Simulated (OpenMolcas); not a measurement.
**GaSiH4OF (SMILES [F][GaH][O][SiH3]), step by step**

Aim: a single-point energy (HF/ANO-RCC-MB), then a single-point energy (CASSCF(2,2)/ANO-RCC-VDZP), then an energy scan (CASPT2(2,2)/ANO-RCC-VDZP), then the energy along one coordinate (SC-NEVPT2(2,2)/ANO-RCC-VDZP), then an energy scan (MC-PDFT[tPBE](2,2)/ANO-RCC-VDZP) of GaSiH4OF. 

The results are computed with OpenMolcas 26.06.

## Step 1: The system as given

The species is GaSiH4OF (8 atoms), meant as a singlet with charge 0. SMILES: `[F][GaH][O][SiH3]`. The coordinates come from a PBE0-D4/def2-TZVP relaxation. This is one conformer, not always the lowest.

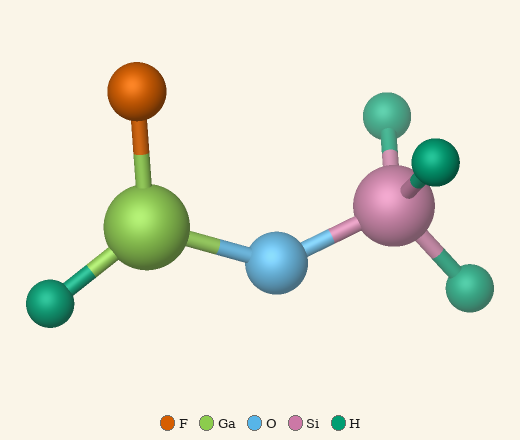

Viewed from a chosen angle; fluorine orange, gallium green, oxygen blue, silicon pink, hydrogen teal.

## Step 2: The energy at HF/ANO-RCC-MB (DKH2) (run 1)

The input, struct.xyz:

```xyz
8

F      0.857100     1.472000     1.846200
Ga     1.323900     1.220200     0.177500
O      0.322200     0.024800    -0.644000
Si    -0.952800    -0.945800    -0.299100
H      2.493100     1.984200    -0.463100
H     -1.287500    -1.717200    -1.523200
H     -0.618600    -1.894300     0.796900
H     -2.137300    -0.143800     0.108800
```

The input, step1.input:

```
>>> EXPORT MOLCAS_PRINT=2

&GATEWAY
 Coord=struct.xyz
 Basis=ANO-RCC-MB
 Group=NoSym

&SEWARD

&SCF
 PrOrbitals=0

&LOCALISATION
 Occupied
 Freeze
 Pipek-Mezey

&LOCALISATION
 FileOrb=$Project.LocOrb
 Virtual
 Pipek-Mezey
```

On the command line:

```console
export MOLCAS_MEM=1860
pymolcas step1.input > step1.log
```

Standard output, shortened:

```text
--- Start Module: gateway ---
[...]
--- Stop Module: gateway /rc=_RC_ALL_IS_WELL_ ---
[...]
      Basis functions           41
[...]
       Convergence after  10 Iterations
[...]
::    Total SCF energy                              -2408.3414831128
[...]
      Total spin, S                                     0.0000000000
[...]
      Total electronic charge=   66.000000
      Total            charge=   -0.000000
[...]
      Dipole Moment (debye):
      Origin of the operator (angstrom)=    0.6214    0.6196    0.2027
                   X=  6.9895E-01               Y=  1.3352E-01               Z= -1.2093E+00           Total=  1.4031E+00
      Quadrupole Moment (debye*angstrom):
[...]
--- Start Module: localisation ---
[...]
--- Stop Module: localisation /rc=_RC_ALL_IS_WELL_ ---
--- Start Module: localisation ---
[...]
--- Stop Module: localisation /rc=_RC_ALL_IS_WELL_ ---
[...]
```

Run time: 9.6 s. Hardware: 1 thread of Intel Xeon Platinum 8259CL at 2.50GHz (Skylake/Cascade Lake), shared host; peak memory 0.41 GiB.

## Step 3: The energy at CASSCF(2,2)/ANO-RCC-VDZP (DKH2, RICD fitting) (run 2)

struct.xyz is that of step 2.

The input, step2.inp:

```
>>> EXPORT MOLCAS_PRINT=2

&GATEWAY
  Coord = struct.xyz
  Basis = ANO-RCC-MB
  Group = NoSym

&SEWARD

&RASSCF
  FileOrb = $CurrDir/step1.LocOrb
  Alter = 2
  1 31 33
  1 34 41
  Spin = 1
  Nactel = 2 0 0
  Inactive = 32
  Ras2 = 2
  OrbListing = Nothing
>>> COPY $Project.RunFile RUNFIL1
>>> COPY $Project.RasOrb INPORB

&GATEWAY
  Coord = struct.xyz
  Basis = ANO-RCC-VDZP
  Group = NoSym
  RICD

&SEWARD
>>> COPY $Project.RunFile RUNFIL2

&EXPBAS

&RASSCF
  FileOrb = $Project.ExpOrb
  Spin = 1
  Nactel = 2 0 0
  Inactive = 32
  Ras2 = 2
  OrbListing = Nothing
```

On the command line:

```console
export MOLCAS_MEM=1860
pymolcas step2.inp > step2.log
```

Standard output, shortened:

```text
--- Start Module: gateway ---
[...]
      Basis functions           41
[...]
      Number of active orbitals                  2
[...]
      Spin quantum number                      0.0
[...]
      Active orbitals                            2
[...]
      Number of CSFs                             3
[...]
      Number of root(s) required                 1
[...]
      Convergence after 10 iterations
[...]
      printout of CI-coefficients larger than  0.05 for root  1
      energy=   -2408.356274
      conf/sym  11     Coeff  Weight
             1  20   0.99293 0.98592
             3  02  -0.11868 0.01408
      Natural orbitals and occupation numbers for root  1
      sym 1:   1.971831   0.028169
      ************************************************************************************************************************
      *                                                    Final results                                                     *
[...]
::    RASSCF root number  1 Total energy:  -2408.35627366
[...]
      Basis functions           93
[...]
      Convergence after 13 iterations
[...]
::    RASSCF root number  1 Total energy:  -2408.64631536
[...]
      Total electronic charge=   66.000000
      Total            charge=   -0.000000
[...]
```

It took 25 s on 1 thread of Intel Xeon Platinum 8259CL at 2.50GHz (Skylake/Cascade Lake), shared host; peak memory 0.41 GiB.

## Step 4: An energy scan at CASPT2(2,2)/ANO-RCC-VDZP (DKH2, RICD fitting, ipea shift 0.25 Eh, pt2 variant SS) (run 3)

The input, step3.inp:

```
>>> COPY $CurrDir/step2.RasOrb $Project.RasOrb
>>> ForEach K in (1, 2, 3, 4, 5, 6, 7, 8, 9)

&GATEWAY
 Coord=$CurrDir/point$K.xyz
 Basis=ANO-RCC-VDZP
 Group=NoSym
 RICD

&SEWARD

&RASSCF
 FileOrb=$Project.RasOrb
 Spin=1
 Nactel=2 0 0
 Inactive=32
 Ras2=2
 OrbListing=Nothing

&CASPT2
 Imaginary=0.2
 Frozen=16
>>> EndDo
```

On the command line:

```console
export MOLCAS_MEM=1860
pymolcas step3.inp > step3.log
```

Standard output:

```text
--- Start Module: gateway ---

                                              &GATEWAY

                       available to each process: 1.9 GB of memory, 1 thread

++    Symmetry information:
      ---------------------

                    Character Table for C1

                             E
                    a        1  x, y, xy, Rz, z, xz, Ry, yz, Rx, I
--

++    Basis set information:
      ----------------------

      Basis set label: F.ANO-RCC...3S2P1D.

      Electronic valence basis set:
      ------------------
      Associated Effective Charge   9.000000 au
      Associated Actual Charge      9.000000 au
      Nuclear Model: Point charge

      Shell  nPrim  nBasis  Cartesian Spherical Contaminant
         s      14       3        X
         p       9       2        X
         d       4       1                 X

      Basis set label: GA.ANO-RCC...5S4P2D.

      Electronic valence basis set:
      ------------------
      Associated Effective Charge  31.000000 au
      Associated Actual Charge     31.000000 au
      Nuclear Model: Point charge

      Shell  nPrim  nBasis  Cartesian Spherical Contaminant
         s      20       5        X
         p      17       4        X
         d      11       2                 X

      Basis set label: O.ANO-RCC...3S2P1D.

      Electronic valence basis set:
      ------------------
      Associated Effective Charge   8.000000 au
      Associated Actual Charge      8.000000 au
      Nuclear Model: Point charge

      Shell  nPrim  nBasis  Cartesian Spherical Contaminant
         s      14       3        X
         p       9       2        X
         d       4       1                 X

      Basis set label: SI.ANO-RCC...4S3P1D.

      Electronic valence basis set:
      ------------------
      Associated Effective Charge  14.000000 au
      Associated Actual Charge     14.000000 au
      Nuclear Model: Point charge

      Shell  nPrim  nBasis  Cartesian Spherical Contaminant
         s      17       4        X
         p      12       3        X
         d       5       1                 X

      Basis set label: H.ANO-RCC...2S1P.

      Electronic valence basis set:
      ------------------
      Associated Effective Charge   1.000000 au
      Associated Actual Charge      1.000000 au
      Nuclear Model: Point charge

      Shell  nPrim  nBasis  Cartesian Spherical Contaminant
         s       8       2        X
         p       4       1        X
--

++    Molecular structure info:
      -------------------------

                    ************************************************
                    **** Cartesian Coordinates / bohr, angstrom ****
                    ************************************************

     Center  Label                x              y              z                     x              y              z
        1      F1               1.840525       2.925982       3.367815              0.973964       1.548363       1.782171
        2      GA2              2.722649       2.450149       0.214429              1.440764       1.296563       0.113471
        3      O3               0.829711       0.191170      -1.337981              0.439064       0.101163      -0.708029
[... 4 lines of this table left out ...]
        8      H8              -3.818071      -0.127437       0.084605             -2.020436      -0.067437       0.044771

                    ***************************************
                    *    InterNuclear Distances / bohr    *
                    ***************************************

               1 F1            2 GA2           3 O3            4 SI4           5 H5            6 H6
    1 F1       0.000000
    2 GA2      3.308837        0.000000
    3 O3       5.535834        3.331093        0.000000
    4 SI4      7.000615        6.006258        3.097448        0.000000
    5 H5       5.188656        2.613492        5.286129        8.288064        0.000000
    6 H6       9.658546        8.092819        4.780182        2.806420        9.968645        0.000000
    7 H7       7.223278        7.034522        4.871039        2.810905        9.421310        4.575189
    8 H8       7.219595        7.031488        4.871051        2.810949        9.418186        4.575000

               7 H7            8 H8
    7 H7       0.000000
    8 H8       4.568364        0.000000

                    *******************************************
                    *    InterNuclear Distances / angstrom    *
                    *******************************************

               1 F1            2 GA2           3 O3            4 SI4           5 H5            6 H6
    1 F1       0.000000
    2 GA2      1.750961        0.000000
    3 O3       2.929437        1.762738        0.000000
    4 SI4      3.704566        3.178375        1.639099        0.000000
    5 H5       2.745718        1.383000        2.797299        4.385854        0.000000
    6 H6       5.111082        4.282535        2.529563        1.485094        5.275180        0.000000
    7 H7       3.822394        3.722509        2.577643        1.487467        4.985543        2.421086
    8 H8       3.820445        3.720903        2.577649        1.487490        4.983890        2.420986

               7 H7            8 H8
    7 H7       0.000000
    8 H8       2.417474        0.000000

[... 153 lines left out ...]
      Convergence after 10 iterations
[... 12 lines left out ...]
      conf/sym  11     Coeff  Weight
[... 14 lines left out ...]
      RASSCF energy for state  1                  -2408.63668878
[... 42 lines left out ...]
      Dipole Moment (debye):
[... 123 lines left out ...]
      Imaginary shift                            0.20
[... 50 lines left out ...]
      Total energy:           -2409.3964380973
[... 309 lines left out ...]
                                         RASSCF iterations: Energy and convergence statistics
[... 22 lines left out ...]
      energy=   -2408.646317
[... 11 lines left out ...]
++    Final optimization conditions:
[... 17 lines left out ...]
      Von Neumann Entropy (Root   1) =  0.10031
[... 110 lines left out ...]
 ###    WARNING: User changed nr of frozen orbitals.                         ###
[... 87 lines left out ...]
      Reference energy:       -2408.6463174835
[... 243 lines left out ...]
      Nuclear repulsion energy =  349.38091582
[... 90 lines left out ...]
      printout of CI-coefficients larger than  0.05 for root  1
[... 9 lines left out ...]
      *                                                    Final results                                                     *
[... 19 lines left out ...]
::    RASSCF root number  1 Total energy:  -2408.64147719
[... 100 lines left out ...]
      Spin density orbitals for root   1 are written to the SPDORB.1 file
[... 97 lines left out ...]
  FINAL CASPT2 RESULT:
[... 28 lines left out ...]
::    CASPT2 Root  1     Total energy:  -2409.39585995
[... 304 lines left out ...]
      Note: transformation to natural orbitals
[... 8 lines left out ...]
      Natural orbitals and occupation numbers for root  1
[... 20 lines left out ...]
      Final state energy(ies):
[... 101 lines left out ...]
      Natural orbitals for root   1 are written to the RASORB.1 file
[... 72 lines left out ...]
 Compute H0 matrices for state    1
[... 33 lines left out ...]
      Reference weight:           0.83487
[... 318 lines left out ...]
      Convergence after  8 iterations
[... 12 lines left out ...]
      conf/sym  11     Coeff  Weight
[... 14 lines left out ...]
      RASSCF energy for state  1                  -2408.59135356
[... 42 lines left out ...]
      Dipole Moment (debye):
[... 123 lines left out ...]
      Imaginary shift                            0.20
[... 48 lines left out ...]
      Total energy:           -2409.3408263063
[... 309 lines left out ...]
                                         RASSCF iterations: Energy and convergence statistics
[... 22 lines left out ...]
      energy=   -2408.559852
[... 11 lines left out ...]
++    Final optimization conditions:
[... 17 lines left out ...]
      Von Neumann Entropy (Root   1) =  0.54254
[... 110 lines left out ...]
 ###    WARNING: User changed nr of frozen orbitals.                         ###
[... 86 lines left out ...]
      Reference energy:       -2408.5598522829
[... 243 lines left out ...]
      Nuclear repulsion energy =  343.73867152
[... 90 lines left out ...]
      printout of CI-coefficients larger than  0.05 for root  1
[... 9 lines left out ...]
      *                                                    Final results                                                     *
[... 19 lines left out ...]
::    RASSCF root number  1 Total energy:  -2408.53820104
[... 100 lines left out ...]
      Spin density orbitals for root   1 are written to the SPDORB.1 file
[... 95 lines left out ...]
  FINAL CASPT2 RESULT:
[... 28 lines left out ...]
::    CASPT2 Root  1     Total energy:  -2409.28459644
[... 304 lines left out ...]
      Note: transformation to natural orbitals
[... 8 lines left out ...]
      Natural orbitals and occupation numbers for root  1
[... 20 lines left out ...]
      Final state energy(ies):
[... 102 lines left out ...]
      Natural orbitals for root   1 are written to the RASORB.1 file
[... 72 lines left out ...]
 Compute H0 matrices for state    1
[... 31 lines left out ...]
      Reference weight:           0.83556
[... 317 lines left out ...]
      Convergence after  8 iterations
[... 12 lines left out ...]
      conf/sym  11     Coeff  Weight
[... 14 lines left out ...]
      RASSCF energy for state  1                  -2408.52554493
[... 42 lines left out ...]
      Dipole Moment (debye):
[... 49 lines left out ...]
      NBO located      0.998 non-bonded electrons on atom GA2
      NBO located      0.999 non-bonded electrons on atom GA2
      NBO located      1.000 non-bonded electrons on atom GA2
      NBO located      1.000 non-bonded electrons on atom GA2
      NBO located      1.000 non-bonded electrons on atom GA2
      NBO located      1.000 non-bonded electrons on atom GA2
      NBO located      1.000 non-bonded electrons on atom GA2
      NBO located      1.000 non-bonded electrons on atom O3
      NBO located      0.912 non-bonded electrons on atom O3
      NBO located      0.960 non-bonded electrons on atom SI4
      NBO located      0.998 non-bonded electrons on atom SI4
      NBO located      1.000 non-bonded electrons on atom SI4
      NBO located      1.000 non-bonded electrons on atom SI4
      NBO located      1.000 non-bonded electrons on atom SI4
      The remaining    9.165 electrons are to be considered as diffuse
--

--

      Average orbitals are written to the RASORB file
      Natural orbitals for root   1 are written to the RASORB.1 file
      Spin density orbitals for root   1 are written to the SPDORB.1 file

--- Stop Module: rasscf /rc=_RC_ALL_IS_WELL_ ---
--- Module rasscf spent 4 seconds ---

--- Start Module: caspt2 ---

                                              &CASPT2

                       available to each process: 1.9 GB of memory, 1 thread

 ###############################################################################
 ###    WARNING: User changed nr of frozen orbitals.                         ###
 ###############################################################################

++    Wave function specifications:
      -----------------------------

      Number of closed shell electrons          32
      Number of electrons in active shells       2
      Max number of holes in RAS1 space          0
      Max number of electrons in RAS3 space      0
      Number of inactive orbitals               16
      Number of active orbitals                  2
      Number of secondary orbitals              59
      Spin quantum number                      0.0
      State symmetry                             1
      Number of CSFs                             3
      Number of CASSCF root(s) available         1
      CASPT2 state passed to geometry opt.       1
      A file JOBMIX will be created
      This is a CASSCF or RASSCF reference function
--

++    Orbital specifications:
      -----------------------

      Symmetry species                           1
                                                 a
      Frozen orbitals                           16
      Inactive orbitals                         16
      Active orbitals                            2
      Secondary orbitals                        59
      Deleted orbitals                           0
      Number of basis functions                 93
--

++    CASPT2 specifications:
      ----------------------

      Type of calculation                        SS-CASPT2
      Fock operator                              state-specific
      IPEA shift                                 0.25
      Real shift                                 0.00
      Imaginary shift                            0.20
      The input orbitals will be transformed to quasi-canonical
--

--------------------------------------------------------------------------------
 Estimated memory requirements:
  POLY3 :                   250070
  RHS:                      755156
  SIGMA :                   731440
  PRPCTL:                        0
 Available workspace:    232485612

++ CASPT2 computation for group   1

********************************************************************************
 Multi-State initialization phase begins for group   1
--------------------------------------------------------------------------------
********************************************************************************
 Compute H0 matrices for state    1
--------------------------------------------------------------------------------
--------------------------------------------------------------------------------
 H0 matrices have been computed.

********************************************************************************
  CASPT2 EQUATION SOLUTION
--------------------------------------------------------------------------------

  Total nr of CASPT2 parameters:
   Before reduction:      603341
   After  reduction:      593472

 Variance of |WF0>:       3.6486955155

 The contributions to the second order correlation energy in atomic units.
-----------------------------------------------------------------------------------------------------------------------------
  IT.      VJTU        VJTI        ATVX        AIVX        VJAI        BVAT        BJAT        BJAI        TOTAL       RNORM
-----------------------------------------------------------------------------------------------------------------------------
   1     0.000000   -0.000006   -0.000000   -0.001773   -0.015234   -0.000037   -0.018100   -0.706864   -0.742014    0.000382
   2     0.000000   -0.000006   -0.000000   -0.001781   -0.015238   -0.000037   -0.018102   -0.706869   -0.742034    0.000040
   3     0.000000   -0.000006   -0.000000   -0.001781   -0.015238   -0.000037   -0.018101   -0.706868   -0.742032    0.000003
-----------------------------------------------------------------------------------------------------------------------------

  FINAL CASPT2 RESULT:

      Reference energy:       -2408.5255449344
      E2 (Non-variational):      -0.7420319827
      Shift correction:          -0.0027436930
      E2 (Variational):          -0.7447756756
      Total energy:           -2409.2703206100
      Residual norm:              0.0000003034
      Reference weight:           0.83581

      Contributions to the CASPT2 correlation energy
      Active & Virtual Only:         -0.0000369907
      One Inactive Excited:          -0.0198826852
      Two Inactive Excited:          -0.7221123068

++ Denominators, etc.
--------------------------------------------------------------------------------------------------------------
 Report on small energy denominators, large coefficients, and large energy contributions.
CASE  SYMM ACTIVE-MIX  NON-ACTIVE INDICES          DENOMINATOR     RHS VALUE       COEFFICIENT     CONTRIBUTION
BJAIP    1  Se1.056 In1.027 Se1.056 In1.027         2.86821845      0.11245108     -0.03901619     -0.00438741
BJAIM    1  Se1.054 In1.025 Se1.055 In1.027         2.78117490     -0.08780287      0.03149678     -0.00276551
BJAIM    1  Se1.056 In1.026 Se1.056 In1.027         2.92132635     -0.08443605      0.02878076     -0.00243013
--

   (Skipping property calculation,
    use PROP keyword to activate)
--

  Total CASPT2 energies:
::    CASPT2 Root  1     Total energy:  -2409.27032061

  A NEW JOBIPH FILE NAMED 'JOBMIX' IS PREPARED.
********************************************************************************
--- Stop Module: caspt2 /rc=_RC_ALL_IS_WELL_ ---
--- Module caspt2 spent 2 seconds ---

>>> END FOREACH

.##################.
.# Happy landing! #.
.##################.

    Timing: Wall=149.92 User=133.77 System=11.59
```

Run time: 2.5 min. Hardware: 1 thread of Intel Xeon Platinum 8259CL at 2.50GHz (Skylake/Cascade Lake), shared host; peak memory 0.24 GiB.

The scan, from its lowest point:

```csv
H5–Ga2 (Å),energy (kJ/mol)
1.383,17.4
1.537,0.0
1.690,18.9
1.921,76.7
2.228,163.4
2.612,250.6
3.073,311.0
3.688,340.4
4.610,348.5
```

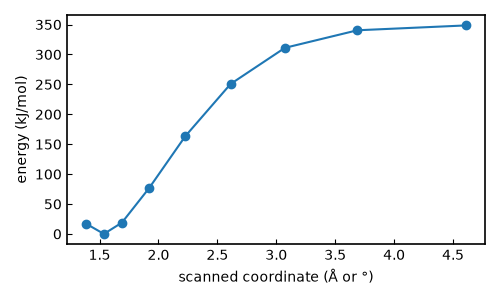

Energy along the scan.

(Continued in part 2 of 3.)
